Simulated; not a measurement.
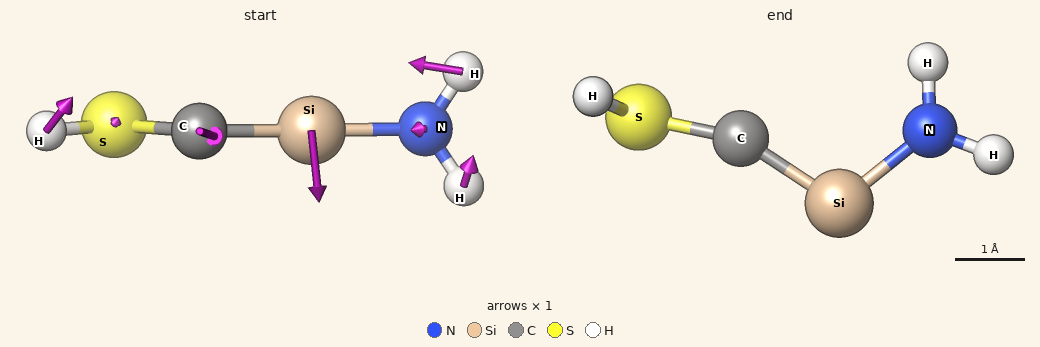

The structure of CH3NSSi before (left) and after (right) a relaxation, at one scale. The purple arrows give the displacements, at their true length.

A ball-and-stick model, seen face on.

Theory: RKS PBE0-D4/def2-TZVP.

The input:
```yaml
crystal:
  periodic: [false, false, false]
  atoms:
    - {symbol: N, position_ang: [-1.242550, 1.433590, 0.655590]}
    - {symbol: Si, position_ang: [-0.125570, 0.331060, 0.012980]}
    - {symbol: C, position_ang: [1.114170, -0.608430, -0.729070]}
    - {symbol: S, position_ang: [1.140510, -2.371350, -0.352400]}
    - {symbol: H, position_ang: [-1.027450, 2.022610, 1.449210]}
    - {symbol: H, position_ang: [-2.034620, 1.775090, 0.126780]}
    - {symbol: H, position_ang: [2.175510, -2.582580, -1.163100]}
basis:
  gaussian: {orbitals: def2-TZVP}
hamiltonian: {xc: pbe0, dispersion: d4}
relax: {f_tol: 0.005, max_steps: 200}
```

Launched with:
```bash
dft run in.yaml --threads 2 --pin off --events-out ev --progress --plain --max-ram 4352MiB
```

What changed between the two?

The largest move after the best rigid fit is that of Si2, 1.08 Å. Largest moves by element: Si 1.08 Å, C 0.83 Å, H 0.82 Å, N 0.28 Å, S 0.16 Å. Near-neighbour distances that change, for instance: C3–S4 1.803 → 1.593 Å, S4–H7 1.332 → 1.378 Å, Si2–C3 1.723 → 1.741 Å, N1–Si2 1.696 → 1.710 Å. Among the angles between lasting bonds that change: N1–Si2–C3 172.4° → 107.8°, Si2–C3–S4 117.0° → 156.5°, C3–S4–H7 92.3° → 105.5°. Among other motions, groups turn about C3–S4 by about 55°. Over 18 accepted moves (21 points after the start) the energy falls by 160.8 kJ/mol. Largest force component: 1.3 eV/Å at the start, 0.0019 eV/Å at the end. The line search rejected the trial steps at points 15, 18, 20 of the run, counted from 0.

Run time: the PBE0-D4/def2-TZVP relaxation behind this (7 atoms in its input) took 82 s of wall time on 2 threads of Arm Neoverse V1. The host was shared, and the program was a development build.
